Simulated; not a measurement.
**Phonon-limited resistivity of SrNiPd in the AlB2 type**

How good a conductor is SrNiPd in the AlB2 type when only phonons scatter, and how much computing does the answer need?

Method: DFT PBE, scalar-relativistic, plane waves, PAW; PAW set soft_1.

The structure was built from a prototype and need not be the compound's stable phase.

### Step 1. The starting structure

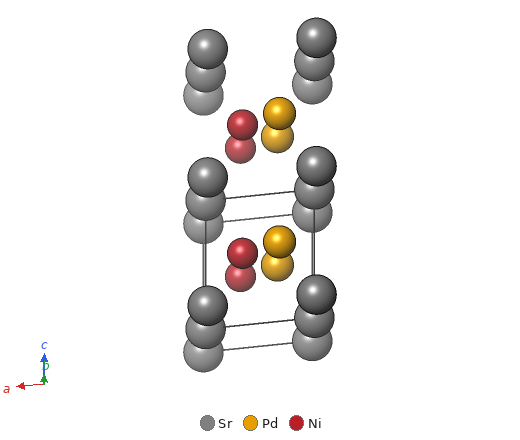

Start, viewed from a free direction; strontium grey, palladium orange, nickel red. 1×2×2 cells are drawn. Some periodic images of atoms are drawn too.

### Step 2. Rough relaxation

Large forces or a large pressure at the start call for a first relaxation with loose thresholds.

input.yaml reads:

```yaml
crystal:
  lattice:
    - [4.48084, 0.0, 0.0]
    - [-2.24042, 3.88052, 0.0]
    - [0.0, 0.0, 4.70488]
  atoms:
    - { symbol: Sr, position: [0.0, 0.0, 0.0] }
    - { symbol: Pd, position: [0.33333333, 0.66666667, 0.5] }
    - { symbol: Ni, position: [0.66666667, 0.33333333, 0.5] }
kpoints:
  mp_grid: { grid: [6, 6, 4] }
hamiltonian:
  xc: pbe
  pseudopotentials: { kind: paw, paw: { folder: soft_1 } }
scf:
  occupations: { method: gaussian, width: 0.1 }
output:
  forces: true
  stress: true
  eigenvalues: true
relax:
  adjacent_minimum: "off"
  f_tol: 0.05
  max_steps: 80
  cell: { stress_tol: 0.5 }
```

The run is started by

```console
$ dft run input.yaml --threads 4 --pin off --max-ram 12288MiB --backend cpu --events-out ev --progress --plain --runs-dir out
```

Numbers of over 12 decimals in the logs are rounded to 6 here.

The program printed:

```text
The last accepted step is kept in <dir> (removed where the run ends without a failure and the disk answers)
Engine: dft, aarch64-unknown-linux-gnu
Pseudopotentials: kind: paw
Pseudopotential: Sr, paw, valence charge 10, recommended cutoff 420 eV (normal), soft_1/Sr.paw
Pseudopotential: Pd, paw, valence charge 18, recommended cutoff 420 eV (normal), soft_1/Pd.paw
Pseudopotential: Ni, paw, valence charge 18, recommended cutoff 420 eV (normal), soft_1/Ni.paw
Functional definition: PBE
  parameter kappa = 0.804
  parameter beta = 0.066725
  exchange = pbe_x(kappa = kappa, mu = beta*pi^2/3)
  correlation = pbe_c(beta = beta)
Crystal: 3 atoms, lattice volume = 81.808 Å³
Basis set: ecut = 420 eV, 1605 PW (Γ), exchange–correlation on 60×60×64 points (8 copies of the dense FFT grid, shifted against one another)
Bands: 28, of which v1, the nominal top of the filled ones, is band 23 counted from 1 (22 counted from 0)
Symmetry: 12 space group operations
Space group: P-6m2 (ITA 187), of the structure as read, at distance tolerance 4.3e-5 Å
k-points: 21 of 144 (time reversal used)
Non-local potential: Sr, projectors of the file, l = 0: 3, l = 1: 2, l = 2: 2
Non-local potential: Pd, projectors of the file, l = 0: 2, l = 1: 2, l = 2: 2, l = 3: 1
Non-local potential: Ni, projectors of the file, l = 0: 3, l = 1: 2, l = 2: 3, l = 3: 1
PAW form: soft (Blöchl's): semilocal exchange-correlation on the pseudo side does not see the compensation charge
PAW one-centre angular grid: Sr, 110 points (default); XC on 64 Gauss nodes
PAW one-centre angular grid: Pd, 590 points (default); XC on 64 Gauss nodes
PAW one-centre angular grid: Ni, 590 points (default); XC on 64 Gauss nodes
Initial density: superposition of atomic densities (chi_scale 0.1, normalization cell, long waves kept (reshape's long-wave potential 0.00 eV rms))
Initial wavefunctions: pseudopotential atomic-orbital guess
Functional: x = pbe(κ = 0.804, μ = 0.219515), c = pbe(β = 0.066725)
SCF iter   1: F=—  HF=-16376.910969 eV  |F-HF|=—  |Δ(HF+E_count)|=         —  Δρ=4.11e-1  dr2=2.49e2  ethr=3.10e-3  ⟨swp⟩=8.0  Hψ=3081  notcnv=0
preconditioner: auto → Kerker (q_TF=auto, 2.479 Å⁻¹)  [metal: Δε(μ)=0.013 eV  Ē_g=4.676 eV  σ=0.100 eV  W_gap=0.07  n_scr=20 (ndim 8)  ℏωp=19.3 eV  f_vac=0.000  D(μ)=3.68/eV (n_scr^D=28)]
SCF iter   2: F=—  HF=-16360.434517 eV  |F-HF|=—  |Δ(HF+E_count)|=    1.65e1  Δρ=1.93e-1  dr2=2.81e1  ethr=3.10e-3  ⟨swp⟩=4.0  Hψ=1660  notcnv=0
SCF iter   3: F=—  HF=-16357.685875 eV  |F-HF|=—  |Δ(HF+E_count)|=    2.75e0  Δρ=6.91e-2  dr2=4.26e0  ethr=3.10e-3  ⟨swp⟩=2.9  Hψ=1378  notcnv=0  defer=8
SCF iter   4: F=—  HF=-16357.292459 eV  |F-HF|=—  |Δ(HF+E_count)|=   3.93e-1  Δρ=1.74e-2  dr2=4.78e-1  ethr=3.10e-3  ⟨swp⟩=2.3  Hψ=958  notcnv=0  defer=10
SCF iter   5: F=—  HF=-16357.217687 eV  |F-HF|=—  |Δ(HF+E_count)|=   7.48e-2  Δρ=5.29e-3  dr2=3.34e-2  ethr=1.04e-3  ⟨swp⟩=2.6  Hψ=908  notcnv=0  defer=10
SCF iter   6: F=—  HF=-16357.220309 eV  |F-HF|=—  |Δ(HF+E_count)|=   2.62e-3  Δρ=2.51e-3  dr2=9.00e-3  ethr=7.27e-5  ⟨swp⟩=1.3  Hψ=759  notcnv=0  defer=9
SCF iter   7: F=—  HF=-16357.219640 eV  |F-HF|=—  |Δ(HF+E_count)|=   6.68e-4  Δρ=2.26e-3  dr2=7.13e-3  ethr=1.96e-5  ⟨swp⟩=1.0  Hψ=576  notcnv=0  defer=9
SCF iter   8: F=—  HF=-16357.218426 eV  |F-HF|=—  |Δ(HF+E_count)|=   1.21e-3  Δρ=1.01e-3  dr2=1.46e-3  ethr=1.55e-5  ⟨swp⟩=1.1  Hψ=579  notcnv=0  defer=9
SCF iter   9: F=—  HF=-16357.218207 eV  |F-HF|=—  |Δ(HF+E_count)|=   2.19e-4  Δρ=1.91e-4  dr2=2.44e-5  ethr=3.18e-6  ⟨swp⟩=2.0  Hψ=724  notcnv=0  defer=9
SCF iter  10: F=—  HF=-16357.218155 eV  |F-HF|=—  |Δ(HF+E_count)|=   5.21e-5  Δρ=7.79e-5  dr2=9.13e-6  ethr=5.31e-8  ⟨swp⟩=2.3  Hψ=918  notcnv=0  defer=9
SCF iter  11: F=—  HF=-16357.218155 eV  |F-HF|=—  |Δ(HF+E_count)|=   9.61e-8  Δρ=2.24e-5  dr2=7.67e-7  ethr=1.98e-8  ⟨swp⟩=2.0  Hψ=736  notcnv=0  defer=9
SCF iter  12: F=—  HF=-16357.218155 eV  |F-HF|=—  |Δ(HF+E_count)|=   6.83e-9  Δρ=9.62e-6  dr2=1.33e-7  ethr=1.67e-9  ⟨swp⟩=2.6  Hψ=1003  notcnv=0  defer=9
SCF iter  13: F=-16357.218155 eV  HF=-16357.218155 eV  |F-HF|=6.21e-9  |Δ(HF+E_count)|=   8.51e-9  Δρ=3.42e-6  dr2=1.19e-8  ethr=2.17e-10  ⟨swp⟩=9.6  Hψ=2715  notcnv=0
SCF 1 converged in 13 iterations: F = -16357.218155 eV  dr2 = 1.19e-8
  greatest PAW one-centre occupation: 1.001 electrons in one spin orbital (limit 2), on the Ni atom at site 2 (counted from 0), in its partial waves of l = 1
relax step   1: F+E_penalty+E_count = -16357.21815485 eV  Δ(F+E_penalty+E_count) = +0.000e0 eV  max|allowed force component| = 5.397e-17 eV/Å  Δτ_max = 0.0000 Å  P = -8.213 GPa  Ω = 81.808 Å³  (13 SCF iters, dr2 threshold 1.00e-7 eV, accepted)
Crystal: 3 atoms, lattice volume = 70.576 Å³
Basis set: ecut = 420 eV, 1413 PW (Γ), exchange–correlation on 60×60×64 points (8 copies of the dense FFT grid, shifted against one another)
Initial density: handed on by an earlier stage of this run
Initial wavefunctions: those handed on with the density
SCF iter   1: F=—  HF=-16357.899700 eV  |F-HF|=—  |Δ(HF+E_count)|=         —  Δρ=3.94e-2  dr2=1.94e0  ethr=3.10e-3  ⟨swp⟩=5.8  Hψ=2428  notcnv=0
preconditioner: auto → Kerker (q_TF=auto, 2.540 Å⁻¹)  [metal: Δε(μ)=0.052 eV  Ē_g=7.864 eV  σ=0.100 eV  W_gap=0.27  n_scr=20 (ndim 8)  ℏωp=23.4 eV  f_vac=0.000  D(μ)=1.13/eV (n_scr^D=8)]
SCF iter   2: F=—  HF=-16357.708374 eV  |F-HF|=—  |Δ(HF+E_count)|=   1.91e-1  Δρ=1.69e-2  dr2=4.36e-1  ethr=3.10e-3  ⟨swp⟩=1.9  Hψ=815  notcnv=0  defer=4
preconditioner: auto → Resta (q_TF=auto, 2.540 Å⁻¹)  ε∞=9.7  [insulator: Δε(μ)=0.103 eV  Ē_g=7.920 eV  σ=0.100 eV  W_gap=0.51  n_scr=20 (ndim 8)  ℏωp=23.4 eV  f_vac=0.000  D(μ)=1.17/eV (n_scr^D=8)  ε∞_Penn≈9.7]
SCF iter   3: F=—  HF=-16357.641953 eV  |F-HF|=—  |Δ(HF+E_count)|=   6.64e-2  Δρ=3.79e-3  dr2=2.90e-2  ethr=9.47e-4  ⟨swp⟩=2.0  Hψ=718  notcnv=0  defer=14
SCF iter   4: F=—  HF=-16357.636724 eV  |F-HF|=—  |Δ(HF+E_count)|=   5.23e-3  Δρ=1.58e-3  dr2=2.07e-3  ethr=6.31e-5  ⟨swp⟩=1.8  Hψ=850  notcnv=0  defer=14
SCF iter   5: F=—  HF=-16357.636516 eV  |F-HF|=—  |Δ(HF+E_count)|=   2.08e-4  Δρ=5.60e-4  dr2=1.47e-4  ethr=4.50e-6  ⟨swp⟩=2.3  Hψ=780  notcnv=0  defer=14
SCF iter   6: F=—  HF=-16357.636507 eV  |F-HF|=—  |Δ(HF+E_count)|=   9.50e-6  Δρ=1.44e-4  dr2=1.34e-5  ethr=3.21e-7  ⟨swp⟩=2.0  Hψ=666  notcnv=0  defer=14
SCF iter   7: F=—  HF=-16357.636507 eV  |F-HF|=—  |Δ(HF+E_count)|=   4.92e-7  Δρ=4.40e-5  dr2=1.84e-6  ethr=2.92e-8  ⟨swp⟩=2.1  Hψ=985  notcnv=0  defer=14
SCF iter   8: F=-16357.636507 eV  HF=-16357.636507 eV  |F-HF|=2.96e-8  |Δ(HF+E_count)|=   4.24e-7  Δρ=1.56e-5  dr2=2.58e-7  ethr=6.52e-10  ⟨swp⟩=10.7  Hψ=2997  notcnv=0
SCF 2 converged in 8 iterations: F = -16357.636507 eV  dr2 = 2.58e-7
relax step   2: F+E_penalty+E_count = -16357.63650654 eV  Δ(F+E_penalty+E_count) = -4.184e-1 eV  max|allowed force component| = 2.375e-16 eV/Å  Δτ_max = 0.0000 Å  P = -2.819 GPa  Ω = 70.576 Å³  energy of the carried Pulay correction = +1.903e-3 eV  (8 SCF iters, dr2 threshold 3.00e-7 eV, accepted)
Crystal: 3 atoms, lattice volume = 65.630 Å³
Basis set: ecut = 420 eV, 1245 PW (Γ), exchange–correlation on 60×60×64 points (8 copies of the dense FFT grid, shifted against one another)
iter 1 solved again at ethr=8.06e-4 eV; its pass at ethr=3.10e-3 eV (dr2=3.71e-1 eV) is discarded
SCF iter   1: F=—  HF=-16357.721600 eV  |F-HF|=—  |Δ(HF+E_count)|=         —  Δρ=1.81e-2  dr2=3.76e-1  ethr=8.06e-4  ⟨swp⟩=1.0  Hψ=3047  notcnv=0
preconditioner: auto → Kerker (q_TF=auto, 2.571 Å⁻¹)  [metal: Δε(μ)=0.010 eV  Ē_g=8.131 eV  σ=0.100 eV  W_gap=0.06  n_scr=20 (ndim 8)  ℏωp=24.3 eV  f_vac=0.000  D(μ)=1.08/eV (n_scr^D=2)]
SCF iter   2: F=—  HF=-16357.679160 eV  |F-HF|=—  |Δ(HF+E_count)|=   4.24e-2  Δρ=7.90e-3  dr2=8.83e-2  ethr=8.06e-4  ⟨swp⟩=2.0  Hψ=650  notcnv=0
SCF iter   3: F=—  HF=-16357.664905 eV  |F-HF|=—  |Δ(HF+E_count)|=   1.43e-2  Δρ=1.78e-3  dr2=5.31e-3  ethr=1.92e-4  ⟨swp⟩=1.8  Hψ=630  notcnv=0
SCF iter   4: F=—  HF=-16357.663971 eV  |F-HF|=—  |Δ(HF+E_count)|=   9.33e-4  Δρ=8.14e-4  dr2=5.84e-4  ethr=1.15e-5  ⟨swp⟩=2.3  Hψ=970  notcnv=0
SCF iter   5: F=—  HF=-16357.663896 eV  |F-HF|=—  |Δ(HF+E_count)|=   7.48e-5  Δρ=4.20e-4  dr2=8.34e-5  ethr=1.27e-6  ⟨swp⟩=2.4  Hψ=796  notcnv=0
SCF iter   6: F=—  HF=-16357.663881 eV  |F-HF|=—  |Δ(HF+E_count)|=   1.51e-5  Δρ=1.23e-4  dr2=1.15e-5  ethr=1.81e-7  ⟨swp⟩=2.0  Hψ=683  notcnv=0
SCF iter   7: F=—  HF=-16357.663881 eV  |F-HF|=—  |Δ(HF+E_count)|=   7.26e-7  Δρ=2.66e-5  dr2=6.77e-7  ethr=2.49e-8  ⟨swp⟩=2.1  Hψ=837  notcnv=0
SCF iter   8: F=-16357.663881 eV  HF=-16357.663881 eV  |F-HF|=2.21e-8  |Δ(HF+E_count)|=   3.06e-8  Δρ=1.71e-5  dr2=2.31e-7  ethr=6.52e-10  ⟨swp⟩=9.4  Hψ=2975  notcnv=0
SCF 3 converged in 8 iterations: F = -16357.663881 eV  dr2 = 2.31e-7
relax step   3: F+E_penalty+E_count = -16357.66388052 eV  Δ(F+E_penalty+E_count) = -2.737e-2 eV  max|allowed force component| = 1.820e-16 eV/Å  Δτ_max = 0.0000 Å  P = +1.445 GPa  Ω = 65.630 Å³  energy of the carried Pulay correction = +2.814e-3 eV  (8 SCF iters, dr2 threshold 3.00e-7 eV, accepted)
[...]
relax step   4: F+E_penalty+E_count = -16357.66973764 eV  Δ(F+E_penalty+E_count) = -5.857e-3 eV  max|allowed force component| = 6.785e-17 eV/Å  Δτ_max = 0.0000 Å  P = -0.108 GPa  Ω = 67.090 Å³  energy of the carried Pulay correction = +2.530e-3 eV  (7 SCF iters, dr2 threshold 3.00e-7 eV, accepted)
Basis set: ecut = 420 eV, 1269 PW (Γ), exchange–correlation on 60×60×60 points (8 copies of the dense FFT grid, shifted against one another)
Initial wavefunctions: pseudopotential atomic-orbital guess (no wavefunctions were taken with the density)
iter 1 solved again at ethr=2.40e-5 eV; its pass at ethr=3.10e-3 eV (dr2=1.10e-2 eV) is discarded
SCF iter   1: F=—  HF=-16357.666214 eV  |F-HF|=—  |Δ(HF+E_count)|=         —  Δρ=3.88e-4  dr2=2.73e-5  ethr=2.40e-5  ⟨swp⟩=2.0  Hψ=3930  notcnv=0
eigensolver tolerance schedule: the retry pair's looser diagonalisation over-reported the residual by 404.07 of it (diagonalisation noise at an unbounded share of the residual, at the tolerance the schedule requests for it); recorded, not acted on — ethr = c·dr2/N_el stays at c = 1.0e-1
preconditioner: auto → Kerker (q_TF=auto, 2.562 Å⁻¹)  [metal: Δε(μ)=0.047 eV  Ē_g=8.141 eV  σ=0.100 eV  W_gap=0.25  n_scr=20 (ndim 8)  ℏωp=24.0 eV  f_vac=0.000  D(μ)=1.27/eV (n_scr^D=8)]
SCF iter   2: F=—  HF=-16357.666275 eV  |F-HF|=—  |Δ(HF+E_count)|=   6.16e-5  Δρ=2.98e-4  dr2=2.85e-5  ethr=5.93e-8  ⟨swp⟩=3.1  Hψ=1322  notcnv=0
SCF iter   3: F=—  HF=-16357.666282 eV  |F-HF|=—  |Δ(HF+E_count)|=   6.51e-6  Δρ=5.89e-5  dr2=1.21e-6  ethr=5.93e-8  ⟨swp⟩=2.6  Hψ=998  notcnv=0
SCF iter   4: F=—  HF=-16357.666275 eV  |F-HF|=—  |Δ(HF+E_count)|=   6.80e-6  Δρ=1.90e-5  dr2=1.64e-7  ethr=2.63e-9  ⟨swp⟩=2.7  Hψ=1046  notcnv=0
SCF iter   5: F=—  HF=-16357.666275 eV  |F-HF|=—  |Δ(HF+E_count)|=   6.68e-8  Δρ=9.27e-6  dr2=5.43e-8  ethr=3.57e-10  ⟨swp⟩=2.0  Hψ=1072  notcnv=0
SCF iter   6: F=-16357.666275 eV  HF=-16357.666275 eV  |F-HF|=5.64e-10  |Δ(HF+E_count)|=  7.22e-10  Δρ=1.02e-6  dr2=9.34e-10  ethr=6.52e-12  ⟨swp⟩=4.2  Hψ=2495  notcnv=0
SCF 5 converged in 6 iterations: F = -16357.666275 eV  dr2 = 9.34e-10
relax step   5: F+E_penalty+E_count = -16357.66627490 eV  Δ(F+E_penalty+E_count) = +3.463e-3 eV  max|allowed force component| = 1.095e-16 eV/Å  Δτ_max = 0.0000 Å  P = -0.101 GPa  Ω = 67.090 Å³  stress off target by 1.03e-1 GPa  SCF on the basis re-selected at this cell (its energy is not comparable with the rows above)  (6 SCF iters)
basis re-selected at this cell: Δ(F+E_penalty+E_count) = +3.463e-3 eV, ΔP = +0.007 GPa vs the last step (what re-selecting the basis moved, of the pressure what is left beyond the Pulay correction that the steps carried, after the strain that the cell walked since its last selection, with what the two solves' SCF thresholds leave and, on support functions, any second-order correction that the steps lacked; it is no measure of the basis error at this ecutwfc). The dense FFT grid was sized anew with the basis: this SCF ran on 30×30×30 points, the steps before it on 30×30×32, so part of this shift can come from that change (see relax.cell in the input reference). [rest of the remark cut]
SCF converged after 6 iterations
Free energy (F): -16357.666275 eV
Harris-Foulkes:  -16357.666275 eV  (|F-HF|=5.64e-10)
Internal energy: -16357.659920 eV  (E = F + TS)
E sigma→0 (E₀):  -16357.663097 eV
Entropy (-TS):   -0.006355 eV (-2.118 meV/atom)
Fermi energy:    10.800346 eV
--- Per-component energies (eV) ---
  E_band       = -759.060886
  E_kinetic    = 1024.599319
  E_local      = -7770.471587  (includes V_loc(G=0)·N_el)
  E_nonlocal   = 488.368309
  E_hartree    = 3526.196377
  E_xc         = -425.893257
  E_vxc        = -475.142342  (∫ρ·V_xc dr)
  E_paw        = -8163.255057  (= ΣΔE_a)
  E_vpaw       = -1078.805906  (= ΣTr[D̂ρ^β])
  E_aug_tail   = 0.001178  (compensation charges beyond the density's cutoff)
  E_ewald      = -5037.205203
  E_smearing   = -0.006355  (= −TS)
  E_closure    = 0.000000  (closes the sum)
  Σ components = -16357.666275   (vs F -16357.666275, Δ=0.00e0)
--- Forces (eV/Å), atoms counted from 1 ---
  atom   1  Sr    -0.00000000    -0.00000000     0.00000000
  atom   2  Pd     0.00000000     0.00000000    -0.00000000
  atom   3  Ni     0.00000000    -0.00000000     0.00000000
  max |Σ_I F_I| component: 1.16e-16 eV/Å
--- Stress (GPa, compression-positive) ---
       -0.100100      -0.000000      -0.000000
       -0.000000      -0.100100      -0.000000
       -0.000000      -0.000000      -0.103474
  P = ⅓ Tr σ = -0.1012 GPa (-1.012 kbar)
--- Band table (eV; the first three rows and the last of 21) ---
  k-point 0: bands = [... 19 lower, 9.5765, 10.2746, 10.3010, 10.3010, 13.9158, 14.0031, 14.0031, 14.2651, ... 1 higher]
  k-point 1: bands = [... 19 lower, 9.5327, 10.3545, 10.3545, 10.3749, 11.6286, 14.6273, 14.6273, 15.5469, ... 1 higher]
  k-point 2: bands = [... 19 lower, 9.5033, 9.5033, 10.4033, 10.4033, 10.5402, 15.6275, 15.6275, 16.1683, ... 1 higher]
  k-point 20: bands = [... 19 lower, 10.1268, 10.5007, 10.5706, 10.6777, 11.1442, 12.5541, 12.7291, 12.7737, ... 1 higher]
--- Relaxed structure (4 steps of the walk, 4 accepted, 1 SCFs on fresh bases) ---
  F+E_penalty+E_count = -16357.66627490 eV   max|allowed force component| = 1.095e-16 eV/Å   (the final SCF, on the basis selected at the relaxed cell)
  cell:  # Å, volume = 67.0895 Å³
    - [4.218404, -2.9136184797706624e-17, 0]
    - [-2.109202, 3.653245, 0]
    - [0, 0, 4.353391]
  atoms:
    - { symbol: Sr, position: [0, 0, 0] }
    - { symbol: Pd, position: [0.333333, 0.666667, 0.500000] }
    - { symbol: Ni, position: [0.666667, 0.333333, 0.500000] }
```

Elapsed: 8.6 s, on 4 threads of Arm Neoverse V1, shared host; peak memory 0.43 GiB.

This run has no spin polarisation, although Ni can carry a moment.

Relaxation path:

```csv
step,energy less that of the first step (eV),largest force component (eV/Å),pressure (GPa),volume (Å³)
1,0.0000,0.0000,-8.21,81.81
2,-0.4184,0.0000,-2.82,70.58
3,-0.4457,0.0000,1.45,65.63
4,-0.4516,0.0000,-0.11,67.09
5*,-0.4481,0.0000,-0.10,67.09
```

Relaxation steps marked * repeat the geometry before them on a plane-wave basis chosen anew for their cell, so energy and pressure can jump there.

Forces are held to the 12 operations that the run works with; a distortion that breaks them can't arise in this run.

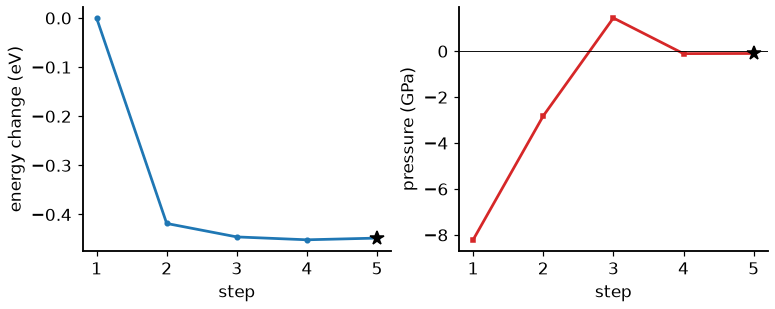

Energy and pressure along the relaxation. Stars mark steps on a basis chosen anew.

```csv
"conventional cell, symmetrised",before,after,change
a (Å),4.481,4.218,-5.9 %
b (Å),4.481,4.218,-5.9 %
c (Å),4.705,4.353,-7.5 %
volume (Å³/atom),27.27,22.36,-18.0 %
```

Final coordinates:

```
Sr Pd Ni
1.0
     4.21840    0.00000    0.00000
    -2.10920    3.65324    0.00000
     0.00000    0.00000    4.35339
Sr Pd Ni
1 1 1
Cartesian
  0.0000 0.0000 0.0000
  0.0000 2.4355 2.1767
  2.1092 1.2177 2.1767
```

This step gave:

- pressure: -0.1012 GPa
- volume per atom: 22.36 Å³/atom
- metallic on mesh: yes
- gap on the k-mesh: 0 eV

The largest force is now zero by symmetry and the largest stress component 0.10 GPa.

### Step 3. Relaxation

The structure is brought to rest under this functional.

input.yaml, the sections that differ from step 2:

```yaml
crystal:
  lattice:
    - [4.2184038446, 0.0, 0.0]
    - [-2.1092019223, 3.6532448928, 0.0]
    - [0.0, 0.0, 4.3533910894]
  atoms:
    - { symbol: Sr, position: [0.0, 0.0, 0.0] }
    - { symbol: Pd, position: [0.3333333333, 0.6666666667, 0.5] }
    - { symbol: Ni, position: [0.6666666667, 0.3333333333, 0.5] }
kpoints:
  mp_grid: { grid: [9, 9, 8] }
relax:
  adjacent_minimum: "off"
  f_tol: 0.005
  max_steps: 80
  cell: { stress_tol: 0.05 }
# hamiltonian, scf, output: as in step 2
```

The program printed:

```text
[the first part of the log is left out]
  E_vxc        = -475.179630  (∫ρ·V_xc dr)
  E_paw        = -8163.044134  (= ΣΔE_a)
  E_vpaw       = -1078.435327  (= ΣTr[D̂ρ^β])
  E_aug_tail   = 0.001166  (compensation charges beyond the density's cutoff)
  E_ewald      = -5032.270470
  E_smearing   = -0.006895  (= −TS)
  E_closure    = -0.000000  (closes the sum)
  Σ components = -16357.666327   (vs F -16357.666327, Δ=0.00e0)
[...]
--- Stress (GPa, compression-positive) ---
        0.009879       0.000000      -0.000000
       -0.000000       0.009879      -0.000000
       -0.000000      -0.000000       0.005968
  P = ⅓ Tr σ = 0.0086 GPa (0.086 kbar)
--- Band table (eV; the first three rows and the last of 60) ---
[...]
--- Relaxed structure (3 steps of the walk, 3 accepted, 1 SCFs on fresh bases) ---
[...]
cell:  # Å, volume = 67.1047 Å³
    - [4.212809, 0.0, 0]
    - [-2.106404, 3.648399, 1.0532770683283886e-19]
    - [0, 1.2551381411464044e-19, 4.365948]
  atoms:
    - { symbol: Sr, position: [0, 0, 0] }
    - { symbol: Pd, position: [0.333333, 0.666667, 0.500000] }
    - { symbol: Ni, position: [0.666667, 0.333333, 0.500000] }
```

It took 15 s on 4 threads; peak memory 0.49 GiB.

Step by step:

```csv
step,energy less that of the first step (eV),largest force component (eV/Å),pressure (GPa),volume (Å³)
1,0.0000,0.0000,-0.05,67.09
2,-0.0001,0.0000,-0.03,67.13
3,-0.0002,0.0000,0.01,67.10
4,-0.0002,0.0000,0.01,67.10
```

The log counts 1 steps on a newly chosen plane-wave basis, not all of them marked here; energy and pressure can jump at such steps.

```csv
"conventional cell, symmetrised",before,after,change
a (Å),4.218,4.213,-0.1 %
b (Å),4.218,4.213,-0.1 %
c (Å),4.353,4.366,+0.3 %
volume (Å³/atom),22.36,22.37,+0.0 %
```

The relaxed structure:

```cif
data_structure
_symmetry_space_group_name_H-M 'P 1'
_symmetry_Int_Tables_number 1
_cell_length_a 4.2128
_cell_length_b 4.2128
_cell_length_c 4.3659
_cell_angle_alpha 90.000
_cell_angle_beta 90.000
_cell_angle_gamma 120.000
_cell_volume 67.10
loop_
_atom_site_label
_atom_site_type_symbol
_atom_site_fract_x
_atom_site_fract_y
_atom_site_fract_z
_atom_site_occupancy
Sr1 Sr 0.00000 0.00000 0.00000 1
Pd2 Pd 0.33333 0.66667 0.50000 1
Ni3 Ni 0.66667 0.33333 0.50000 1
```

This step gave:

| Property | Result |
| --- | --- |
| pressure | 0.008575 GPa |
| volume per atom | 22.37 Å³/atom |

The largest force is now zero by symmetry and the largest stress component 0.0099 GPa.

(Part 1 of 4 ends here.)

[Logs are printed without paths, hosts, clocks, repeated set-up lines and the standing remarks that a program may print on its own settings, such as how far it seeks lower states.]

[Hosts, paths, dates, database ids (printed as entryN), source tags and the programs' standing remarks are cut or masked in the printed files.]
